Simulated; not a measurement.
# Simulated STM of 1T-NiI2, 3 layers, AA, part 2 of 4

What would an STM show on 1T-NiI2, 3 layers, AA at several biases?

Plane-wave DFT, PBE-D4, built-in PAW (the session's first sound run).

So far. Step 2 (Relaxation): The lattice constant a goes from 3.970 to 3.905 Å.

## Step 3: Images and spectra

This step: plane-wave DFT, PBE-D4, built-in PAW; Tersoff-Hamann images.

In the Tersoff-Hamann model the current follows the density of the states between the Fermi level and the bias, at the tip's place. That density is a faint tail, so the mesh is dense, empty bands are added and converged tightly, and narrow windows give the spectrum.

The cell differs from the one that the last finished run ended in (c 58.610 → 32.538 Å).

input.yaml

```yaml
crystal:
  lattice:
    - [3.9046765168, 0.0, 0.0]
    - [-1.9523382584, 3.3815490571, 0.0]
    - [0.0, 0.0, 32.5382235525]
  atoms:
    - { symbol: I, position: [0.6666666667, 0.3333333333, 0.2612312251], spin: 0.22 }
    - { symbol: Ni, position: [0.0, 0.0, 0.3076835635], spin: 1.23 }
    - { symbol: I, position: [0.3333333333, 0.6666666667, 0.3539161678], spin: 0.21 }
    - { symbol: I, position: [0.6666666667, 0.3333333333, 0.4538786545], spin: -0.2 }
    - { symbol: Ni, position: [0.0, 0.0, 0.5], spin: -1.2 }
    - { symbol: I, position: [0.3333333333, 0.6666666667, 0.5461213455], spin: -0.2 }
    - { symbol: I, position: [0.6666666667, 0.3333333333, 0.6460838322], spin: 0.21 }
    - { symbol: Ni, position: [0.0, 0.0, 0.6923164365], spin: 1.23 }
    - { symbol: I, position: [0.3333333333, 0.6666666667, 0.7387687749], spin: 0.22 }
magnetization:
  spin_polarized: true
kpoints:
  mp_grid: { grid: [18, 18, 1] }
hamiltonian:
  xc: pbe
  dispersion: d4
scf:
  occupations: { method: fermi_dirac, width: 0.05 }
  convergence: { dr2_threshold: 1.0e-09 }
  n_extra_bands: 16
efield:
  axis: 3
  dipole_correction: true
  ramp_position: 0.97
  ramp_width: 0.06
output:
  band_densities:
    - { e_range: [-1.2, 0] }
    - { e_range: [-2.0, 0] }
    - { e_range: [-2.8, 0] }
    - { e_range: [0, 1.2] }
    - { e_range: [0, 2.0] }
    - { e_range: [0, 2.8] }
    - { e_range: [-3.0, -2.8] }
    - { e_range: [-2.8, -2.6] }
    - { e_range: [-2.6, -2.4] }
    - { e_range: [-2.4, -2.2] }
    - { e_range: [-2.2, -2.0] }
    - { e_range: [-2.0, -1.8] }
    - { e_range: [-1.8, -1.6] }
    - { e_range: [-1.6, -1.4] }
    - { e_range: [-1.4, -1.2] }
    - { e_range: [-1.2, -1.0] }
    - { e_range: [-1.0, -0.8] }
    - { e_range: [-0.8, -0.6] }
    - { e_range: [-0.6, -0.4] }
    - { e_range: [-0.4, -0.2] }
    - { e_range: [-0.2, 0.0] }
    - { e_range: [0.0, 0.2] }
    - { e_range: [0.2, 0.4] }
    - { e_range: [0.4, 0.6] }
    - { e_range: [0.6, 0.8] }
    - { e_range: [0.8, 1.0] }
    - { e_range: [1.0, 1.2] }
    - { e_range: [1.2, 1.4] }
    - { e_range: [1.4, 1.6] }
    - { e_range: [1.6, 1.8] }
    - { e_range: [1.8, 2.0] }
    - { e_range: [2.0, 2.2] }
    - { e_range: [2.2, 2.4] }
    - { e_range: [2.4, 2.6] }
    - { e_range: [2.6, 2.8] }
    - { e_range: [2.8, 3.0] }
  band_residual_tolerance: 0.0001
  dos: { projected: true, e_range: [-5, 4] }
  write_potential: true
  write_density: true
  volumetric_format: npy
```

Run with:

```bash
$ dft run input.yaml --threads 4 --pin off --max-ram 12288MiB --backend cpu --events-out ev --progress --plain --runs-dir out
```

Numbers of over 12 decimals in the logs are rounded to 6 here.

What it wrote:

```text
Warning: the band count 94 (scf.n_extra_bands) hosts the net moment |M| = 1.7200 μB (N_el = 156) but caps the reachable moment at 2·n_bands − N_el = 32.0000 μB, below the 97 bands that the automatic rule leaves for it — a moment growing past the seed, or the majority channel's smearing tail, pins there with fewer empty majority states than that count leaves; raise or omit scf.n_extra_bands unless the cap is intended
[...]
Crystal: 9 atoms, lattice volume = 429.630 Å³
Basis set: ecut = 420 eV, 8509 PW (Γ)
Bands: 94, of which v1, the nominal top of the filled ones, is band 78 counted from 1 (77 counted from 0)
Symmetry: 6 space group operations
k-points: 37 of 324 (time reversal used)
[...]
Starting moments: Σ|m| = 4.92 μB on 9 of 9 sites
[...]
SCF iter   1: F=—  HF=-62595.813074 eV  |F-HF|=—  |Δ(HF+E_count)|=         —  Δρ=2.40e-2 (↑2.37e-2 ↓2.40e-2)  dr2=5.16e0  dr2_m=6.61e-1  M=1.951 μB ∫|m|=5.516 μB  β_m=1.00  ethr=3.10e-3  p=-0.000 e·Å  D=-1.89e-14 V/Å  ΔV_dip=0.00 eV  dr2_dipole=2.75e-10  V_vac-E_F(+/−)=5.20/5.20 eV  ⟨swp⟩=9.9  Hψ=32589  notcnv=0  defer=217
[...]
efield: sawtooth ramp at fractional position 0.9700 (set: `efield.ramp_position`, or a place that a band, a saddle search or an elastic batch's reference lends), width 0.0600; the density the first Hamiltonian is built on has a dipole p = -0.000 e·Å; the dipole correction subtracts the counter field D = -1.89e-14 V/Å, which shifts the + side's vacuum level by +0.00 eV against the − side's; the planar-averaged density in the ramp window peaks in size at 1.6e-5 e/Å³
[...]
spin=Collinear: LDOS preconditioning applied to the charge; magnetization (m = ρ↑ − ρ↓) channel mixes plain (no charge-response kernel on spin).
SCF iter   2: F=—  HF=-62598.170440 eV  |F-HF|=—  |Δ(HF+E_count)|=    2.36e0  Δρ=1.12e-2 (↑1.12e-2 ↓1.04e-2)  dr2=6.37e-1  dr2_m=8.97e-2  M=1.995 μB ∫|m|=5.861 μB  β_m=1.00  ethr=3.10e-3  p=-0.000 e·Å  D=-3.72e-5 V/Å  ΔV_dip=0.00 eV  dr2_dipole=2.87e-7  V_vac-E_F(+/−)=4.82/4.82 eV  ⟨swp⟩=3.0  Hψ=10513  notcnv=0  defer=506  κ⁻¹=1.0e0(r=1)
[...]
density mixer auto → broyden: gapped, with many states about μ (density of states about μ 0.81 of a free-electron gas's, 112 screened modes)
SCF iter   3: F=—  HF=-62599.599824 eV  |F-HF|=—  |Δ(HF+E_count)|=    1.43e0  Δρ=6.78e-3 (↑6.53e-3 ↓6.78e-3)  dr2=3.06e-1  dr2_m=2.33e-2  M=1.996 μB ∫|m|=5.919 μB  β_m=1.00  ethr=4.08e-4  p=0.000 e·Å  D=5.66e-7 V/Å  ΔV_dip=-0.00 eV  dr2_dipole=4.07e-11  V_vac-E_F(+/−)=4.85/4.85 eV  ⟨swp⟩=3.0  Hψ=9674  notcnv=0  defer=502  κ⁻¹=7.4e-2(r=2)
[...]
SCF iter  19: F=-62600.944226 eV  HF=-62600.944226 eV  |F-HF|=4.37e-10  |Δ(HF+E_count)|=  1.31e-10  Δρ=1.19e-7 (↑1.19e-7 ↓1.14e-7)  dr2=1.86e-10  dr2_m=9.89e-12  M=1.994 μB ∫|m|=5.902 μB  ethr=1.00e-12  p=0.000 e·Å  D=3.77e-10 V/Å  ΔV_dip=-0.00 eV  dr2_dipole=4.57e-17  V_vac-E_F(+/−)=4.97/4.97 eV  ⟨swp⟩=16.3  Hψ=32129  notcnv=0
SCF 1 converged in 19 iterations: F = -62600.944226 eV  dr2 = 1.86e-10
[...]
this state was not tested for a lower state beside it, because the mixer in use, unlike msr1, does not test its closes by its own steps (another_mixer; see scf.mixing.algorithm and scf.lower_state_search)
SCF converged after 19 iterations
Magnetization: 1.9939 μB (78.9970 up, 77.0030 down)
Absolute magnetization: 5.9056 μB (∫|ρ↑−ρ↓|, with the PAW one-centre terms)
[...]
Per-site moments (μB) at R_I (Å): [(0.216279, 1.119596), (1.229198, 1.117956), (0.207359, 1.117956), (-0.199406, 1.117128), (-1.198852, 1.117128), (-0.199406, 1.117128), (0.207359, 1.117956), (1.229198, 1.117956), (0.216279, 1.119596)]
Free energy (F): -62600.944226 eV
[...]
Internal energy: -62600.941079 eV  (E = F + TS)
E sigma→0 (E₀):  -62600.942652 eV
Entropy (-TS):   -0.003146 eV (-0.350 meV/atom)
Fermi energy:    3.220245 eV
Dipole field:    D = 0.000000 V/Å  (p = 0.000000 e·Å, saw-weighted, corrected)
Work function:   Φ+ = 4.9678 eV   Φ− = 4.9678 eV
Levels:          The Fermi level and band energies are counted from a zero that moves with the ramp; work functions are not
[...]
--- Band table (eV; the first three rows and the last of 74) ---
  k-point 0 ↑: bands = [... 74 lower, 2.3254, 3.0786, 3.0786, 3.0870, 3.0870, 4.1113, 4.1113, 6.8440, ... 12 higher]
  k-point 1 ↑: bands = [... 74 lower, 2.3700, 2.9463, 2.9502, 3.0570, 3.0667, 3.9940, 4.0941, 6.9904, ... 12 higher]
  k-point 2 ↑: bands = [... 74 lower, 2.3764, 2.6109, 2.6964, 3.0034, 3.0162, 3.7536, 4.0522, 7.3130, ... 12 higher]
  k-point 36 ↓: bands = [... 74 lower, 2.0048, 2.2671, 2.2671, 3.5375, 3.5375, 3.6158, 3.6158, 6.3656, ... 12 higher]
--- Band densities, each state counted as filled ---
  window                                       electrons  max residual (eV)  cut levels
  e_range: [-1.2, 0]                 5.095679 + 4.114198             2.1e-6           0
  e_range: [-2, 0]                 10.771605 + 10.870370             2.1e-6           0
  e_range: [-2.8, 0]               17.429012 + 17.129630             2.1e-6           0
  e_range: [0, 1.2]                  2.000000 + 4.000000             4.9e-5           0
  e_range: [0, 2]                    2.000000 + 4.000000             4.9e-5           0
  e_range: [0, 2.8]                  2.092593 + 4.027778             4.9e-5           0
  e_range: [-3, -2.8]                1.191358 + 1.296296             2.1e-6           0
  e_range: [-2.8, -2.6]              1.549383 + 2.117284             2.1e-6           0
  e_range: [-2.6, -2.4]              1.086420 + 1.108025             2.0e-6           0
  e_range: [-2.4, -2.2]              1.540123 + 1.283951             2.0e-6           0
  e_range: [-2.2, -2]                2.481481 + 1.750000             1.9e-6           0
  e_range: [-2, -1.8]                1.675926 + 1.234568             1.6e-6           0
  e_range: [-1.8, -1.6]              1.148148 + 0.888889             1.8e-6           0
  e_range: [-1.6, -1.4]              1.429012 + 2.175926             1.4e-6           0
  e_range: [-1.4, -1.2]              1.422840 + 2.456790             1.8e-6           0
  e_range: [-1.2, -1]                1.024691 + 1.450617             2.0e-6           0
  e_range: [-1, -0.8]                1.317901 + 1.120370             2.0e-6           0
  e_range: [-0.8, -0.6]              1.592593 + 0.879630             1.7e-6           0
  e_range: [-0.6, -0.4]              0.685185 + 0.453704             1.9e-6           0
  e_range: [-0.4, -0.2]              0.425926 + 0.185185             2.1e-6           0
  e_range: [-0.2, 0]                 0.049383 + 0.024691             1.9e-6           0
  e_range: [0, 0.2]                  0.000000 + 0.018519             2.8e-6           0
  e_range: [0.2, 0.4]                0.512346 + 1.265432             4.4e-6           0
  e_range: [0.4, 0.6]                1.009259 + 1.629630             4.9e-5           0
  e_range: [0.6, 0.8]                0.416667 + 0.925926             7.4e-6           0
  e_range: [0.8, 1]                  0.061728 + 0.160494             3.7e-6           0
  e_range: [1, 1.2]                  0.000000 + 0.000000                  -           0
  e_range: [1.2, 1.4]                0.000000 + 0.000000                  -           0
  e_range: [1.4, 1.6]                0.000000 + 0.000000                  -           0
  e_range: [1.6, 1.8]                0.000000 + 0.000000                  -           0
  e_range: [1.8, 2]                  0.000000 + 0.000000                  -           0
  e_range: [2, 2.2]                  0.000000 + 0.000000                  -           0
  e_range: [2.2, 2.4]                0.000000 + 0.000000                  -           0
  e_range: [2.4, 2.6]                0.000000 + 0.000000                  -           0
  e_range: [2.6, 2.8]                0.092593 + 0.027778             2.7e-6           0
  e_range: [2.8, 3]                  0.148148 + 0.120370             3.4e-6           0
```

The job ended after 3 min (4 threads of Arm Neoverse V2, shared host; peak memory 3.3 GiB; 12 min of CPU time).

The column dr2 measures how far the density is from self-consistency, as an energy; F and HF (Harris–Foulkes) agree once it is small.

Numbers from this step:

* energy at zero smearing: -62600.9427 eV
* total moment: 1.994 μB
* dipole along the normal: 1.56e-8 e·Å
* decay constant at -1.2 V: 1.337 Å⁻¹
* decay constant at -2 V: 1.340 Å⁻¹
* decay constant at -2.8 V: 1.370 Å⁻¹
* decay constant at +1.2 V: 1.227 Å⁻¹
* decay constant at +2 V: 1.227 Å⁻¹
* decay constant at +2.8 V: 1.216 Å⁻¹

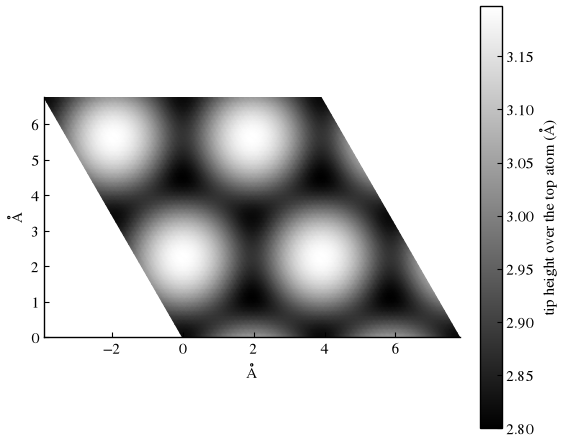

Tip height over the top atom over a1 and a2. Constant current at the density 9.695e-05 e/Å^3, sample bias +1.2 V. The cell is repeated, with its origin at the lower left corner.

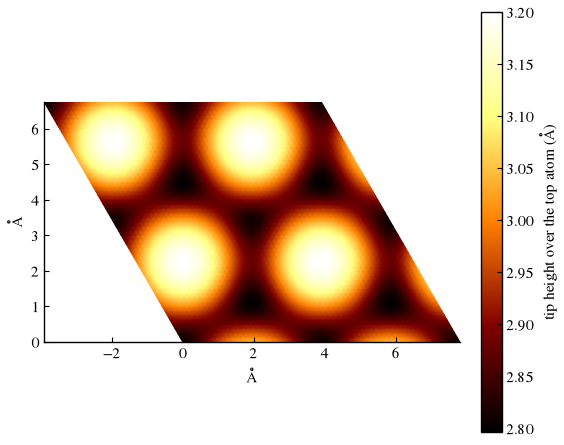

Tip height over the top atom over a1 and a2. Constant current at the density 6.114e-05 e/Å^3, sample bias +2 V, tip polarisation 0.4 along the up spin. The cell is repeated, with its origin at the lower left corner.

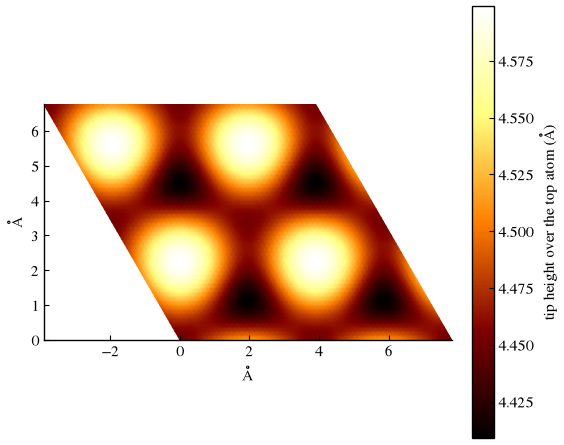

Tip height over the top atom over a1 and a2. Constant current at the density 1.560e-06 e/Å^3, sample bias +2 V, tip polarisation 0.4 along the up spin. The cell is repeated, with its origin at the lower left corner.

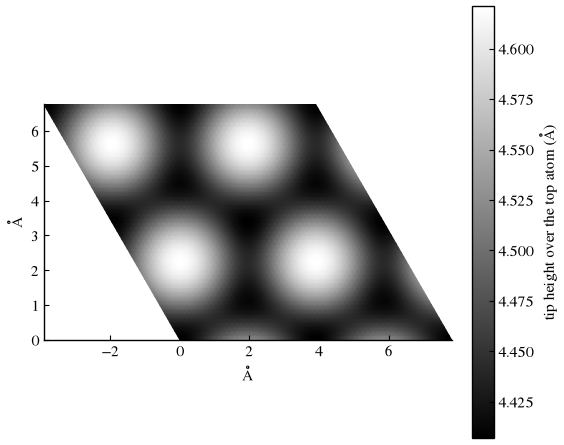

Tip height over the top atom over a1 and a2. Constant current at the density 5.509e-06 e/Å^3, sample bias -2.8 V, tip polarisation 0.4 along the up spin. The cell is repeated, with its origin at the lower left corner.

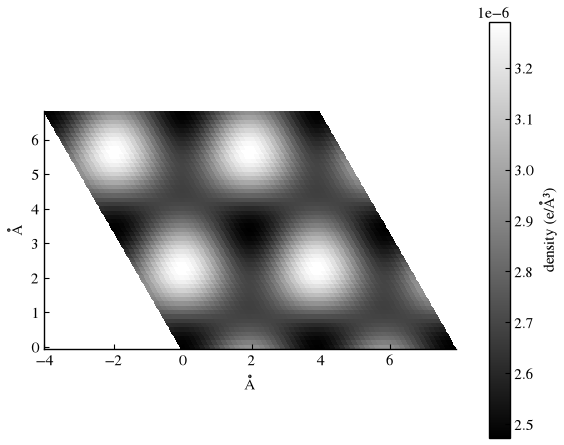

Density over a1 and a2. Constant height 4.5 Å over the top atom, sample bias +2.8 V. The cell is repeated, with its origin at the lower left corner.

Local density of states 4 A over the top atom against energy, zero at the Fermi level of the run, which the smearing sets inside the gap; values in e/(Å³ eV):

```tsv
energy (eV)	mean over the cell	over I (atom 9)	over Ni (atom 8)
-2.90	2.6e-6	4.6e-6	1.4e-6
-2.50	3.3e-6	7.9e-6	1.0e-6
-2.10	6.6e-6	1.2e-5	3.9e-6
-1.50	1.0e-5	1.5e-5	7.3e-6
-1.10	1.4e-5	1.8e-5	1.1e-5
-0.70	1.6e-5	2.9e-5	1.2e-5
-0.30	3.6e-7	3.1e-7	2.9e-7
-0.10	3.6e-9	9.2e-19	3.1e-19
0.30	2.0e-5	2.2e-5	1.7e-5
0.70	2.9e-6	4.1e-6	2.6e-6
1.10	0	0	0
1.50	0	0	0
2.10	0	0	0
2.50	0	0	0
2.90	1.3e-5	4.2e-6	1.0e-5
```

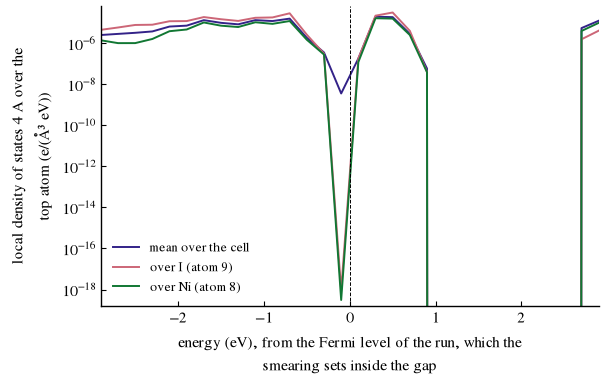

Local density of states 4 A over the top atom, plotted against energy.

The spin polarisation of the vacuum states at 4 A by energy, zero at the Fermi level of the run, which the smearing sets inside the gap:

```tsv
energy (eV)	mean over the cell	over I (atom 9)	over Ni (atom 8)
-2.90	-0.414	-0.303	-0.667
-2.50	-0.385	-0.530	-0.0956
-2.30	-0.325	-0.433	-0.132
-1.90	0.0210	-0.0200	0.0390
-1.50	0.0294	-0.124	0.163
-1.10	-0.455	-0.464	-0.505
-0.90	0.806	0.846	0.796
-0.50	0.539	0.527	0.566
-0.10	0.980	-	-
0.10	-1	-1	-1
0.50	-0.898	-0.900	-0.911
0.90	-0.826	-0.681	-0.768
1.10	-	-	-
1.50	-	-	-
1.90	-	-	-
2.30	-	-	-
2.50	-	-	-
2.90	0.548	0.502	0.547
```

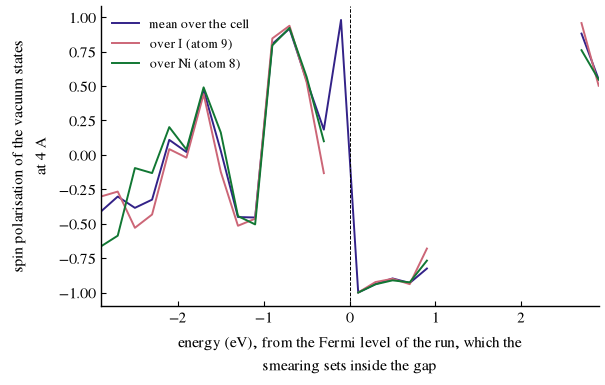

Spin polarisation of the vacuum states at 4 A, plotted against energy.

States from 0 to 2.8 eV. Table of planar mean of the window's density by height over the top atom:

```tsv
height over the top atom (Å)	planar mean of the window's density (e/Å³)
1.50	0.00347
1.75	0.00199
2.00	0.00112
2.25	6.3e-4
2.50	3.5e-4
2.75	1.9e-4
3.00	1.1e-4
3.25	5.9e-5
3.50	3.2e-5
3.75	1.8e-5
4.00	9.6e-6
4.25	5.2e-6
4.50	2.8e-6
4.75	1.5e-6
5.00	8.3e-7
5.25	4.5e-7
5.50	2.4e-7
5.75	1.3e-7
6.00	7.3e-8
6.25	4.0e-8
6.50	2.2e-8
6.75	1.2e-8
7.00	6.5e-9
```

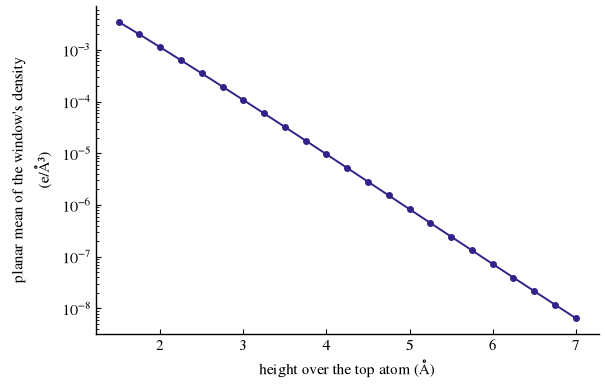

Planar mean of the window's density, plotted against height over the top atom.

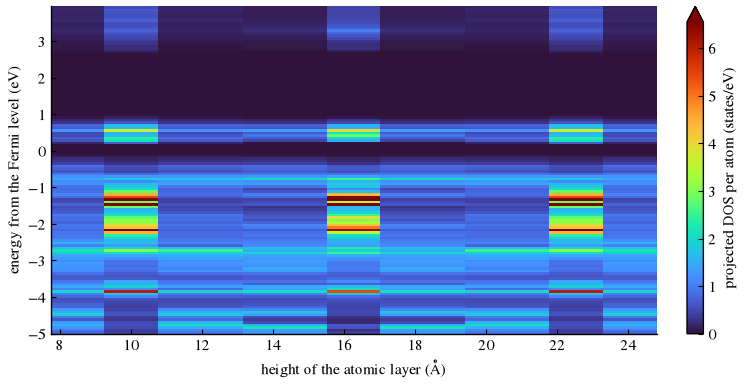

Projected DOS per atom over height of the atomic layer and energy from the Fermi level. Layers: I Ni I I Ni I I Ni I from below.

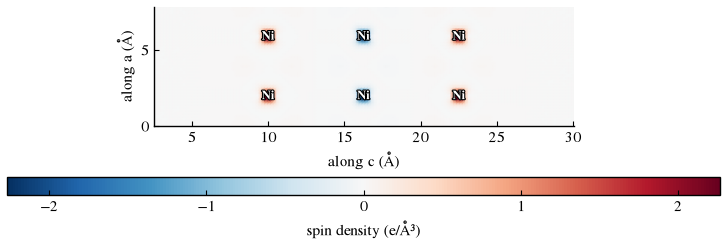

Spin density in the ca plane at fractional y = 0.000, with atoms of Ni within 0.2 Å of it. The map starts off the cell's origin, so that atoms lie inside it. The far vacuum is left out of the map.

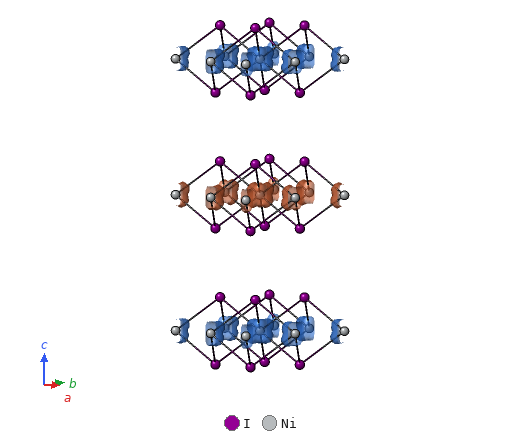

Surfaces of spin density = ±0.29 e/Å³, which hold about 50 % of the integral of its size. The two colours are the two signs. 2×2×1 cells are drawn.

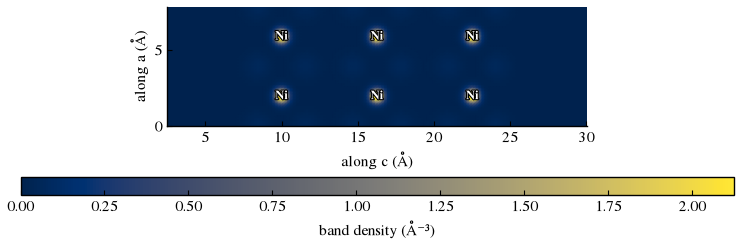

Band density in the ca plane at fractional y = 0.000, with atoms of Ni within 0.2 Å of it. The map starts off the cell's origin, so that atoms lie inside it. The far vacuum is left out of the map.

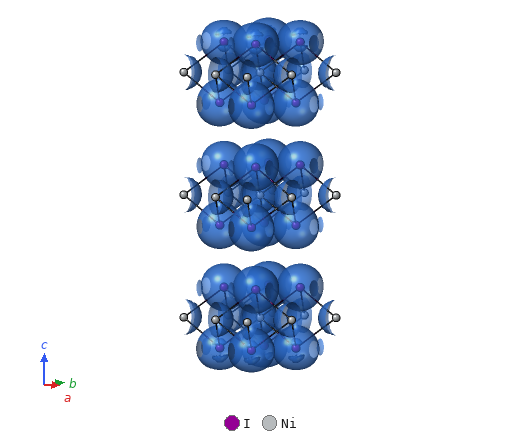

Surface of band density = 0.049 Å⁻³, which holds about 70 % of the integral of its size. 2×2×1 cells are drawn.

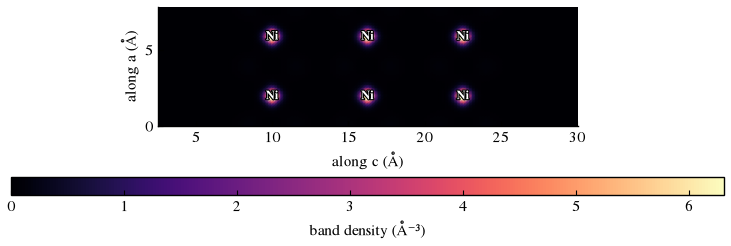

Band density in the ca plane at fractional y = 0.000, with atoms of Ni within 0.2 Å of it. The map starts off the cell's origin, so that atoms lie inside it. The far vacuum is left out of the map.

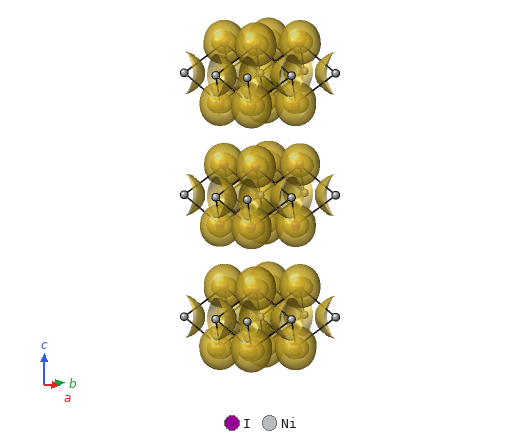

Surface of band density = 0.098 Å⁻³, which holds about 70 % of the integral of its size. 2×2×1 cells are drawn.

Over the biases and setpoints the corrugation runs from 0.12 to 0.60 Å.

[end of part 2 of 4]

[Logs are printed without paths, hosts, clocks, repeated set-up lines and the standing remarks that a program may print on its own settings, such as how far it seeks lower states.]

[Hosts, paths, dates, database ids (printed as entryN), source tags and the programs' standing remarks are cut or masked in the printed files.]
